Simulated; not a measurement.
## Electronic structure of C3H7N in real space

Input file:

```
crystal:
  periodic: [false, false, false]
  atoms:
    - {symbol: C, position_ang: [-0.691019, 0.464456, -0.499612]}
    - {symbol: C, position_ang: [-0.588682, -0.335994, 0.807952]}
    - {symbol: N, position_ang: [0.659008, -0.930963, 0.303113]}
    - {symbol: C, position_ang: [0.809266, 0.173058, -0.658208]}
    - {symbol: H, position_ang: [-1.290967, -0.050079, -1.250297]}
    - {symbol: H, position_ang: [-1.001516, 1.506057, -0.434019]}
    - {symbol: H, position_ang: [-0.451455, 0.323060, 1.676329]}
    - {symbol: H, position_ang: [-1.381415, -1.054202, 1.033165]}
    - {symbol: H, position_ang: [1.405162, -1.034458, 0.978620]}
    - {symbol: H, position_ang: [1.424447, 1.006155, -0.291105]}
    - {symbol: H, position_ang: [1.172570, -0.124189, -1.645439]}
basis:
  gaussian: {orbitals: def2-TZVPP}
hamiltonian: {xc: pbe0, dispersion: d4}
output: {orbitals: {seedname: orbitals}}
```

Launched as:

```sh
dft run in.yaml --threads 2 --pin off --events-out ev --progress --plain --max-ram 4352MiB
```

Geometry: PBE0-D4/def2-TZVP.

These are results of an electronic-structure code, RKS PBE0-D4/def2-TZVPP, not measurements.

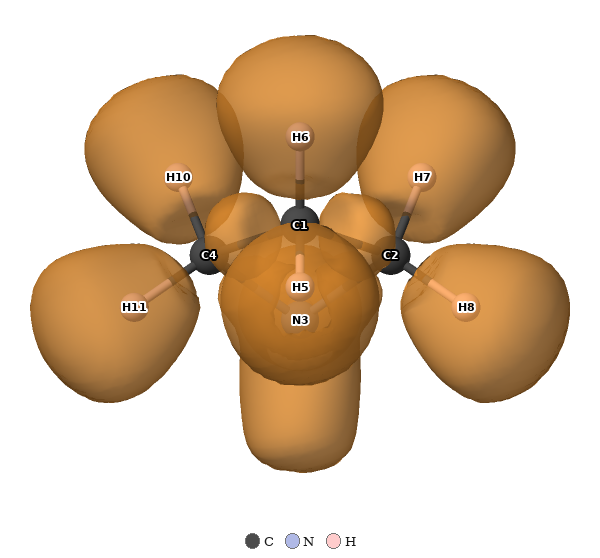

Figure 1. Isosurface of the electron localisation function at 0.75 (orange), seen from one side. Only the valence region is drawn (cores and ρ < 0.01 e/Å³ removed).

Question: Describe the localisation domains.

Answer: The surface consists of two regions between bonded C–C atoms (shared pairs), six regions around hydrogen nuclei and one joined region spread over several atoms (H, N), in which their bonds and any lone pairs are merged. Along the contacts the grid gives the following. C–N (1.47 Å): the ELF peaks at about 0.90 between the atoms, as expected for a covalent bond. C–C (1.54 Å): the ELF peaks at about 0.95 between the atoms (localised, covalent bonding).

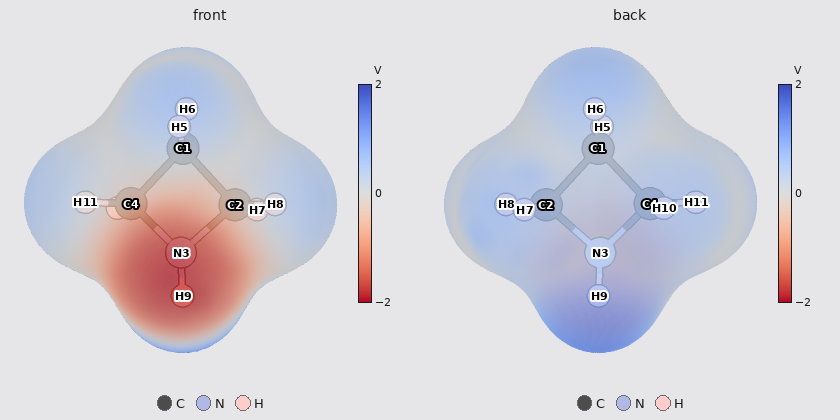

Figure 2. The electrostatic potential painted on the density surface at 0.002 e/bohr³, seen from the front and from behind; the colour scale runs from red (negative) to blue (positive).

Question: Which sites attract a positive test charge, and which a negative one?

Answer: A positive charge is drawn to the negative regions and a negative charge to the positive ones. The most negative region (about −1.8 V) lies over N3, the most positive (about +1.4 V) over H9. N3 is a likely acceptor of a hydrogen bond.

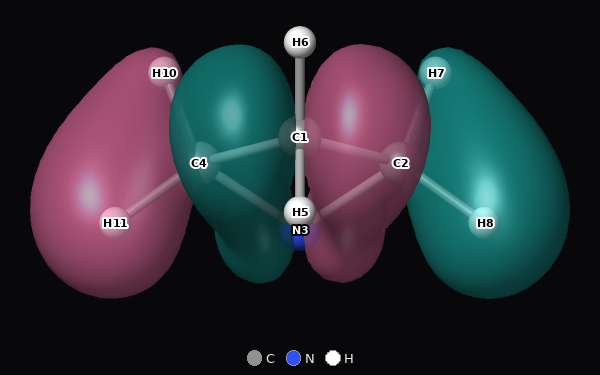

Figure 3. The HOMO−1 at ±0.1 Å⁻³ᐟ² (teal and pink are the two phases), seen from one side.

Question: Where does this orbital lie, and at what energy?

Answer: It lies mainly on C1 (about 25 %), C2 (about 20 %), C4 (about 20 %), H8 (about 10 %), H11 (about 10 %) and N3 (about 10 %). Its energy is −9.01 eV.
